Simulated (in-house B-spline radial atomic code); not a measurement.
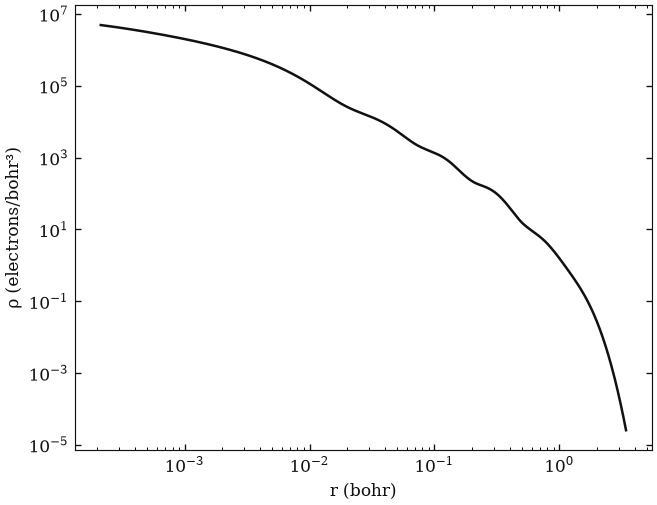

The plutonium ion Pu¹⁰⁺; electrons: [Xe] 4f14 5d10 5f2 6s2 6p2 (open shells shared over both j by 2j + 1). Method: Dirac-Coulomb relativistic LDA (MacDonald-Vosko exchange, VWN5), spherical fractional occupations, Fermi nucleus, basis-set limit; computed with an in-house B-spline radial code.

The plot shows the electron density ρ(r) on a logarithmic scale.

**Describe it and give its main numbers.**

The density falls from 5.0×10⁶ electrons/bohr³ at the inner end (r = 0.00021 bohr) to 0.001 at r = 2.71 bohr, a common measure of the size of an atom or ion. The steps in the slope mark the shells; the radial density has its minima at 0.018, 0.072 and 0.20 bohr.

The run behind this took 2.5 s (wall time) on one thread (processor not recorded).
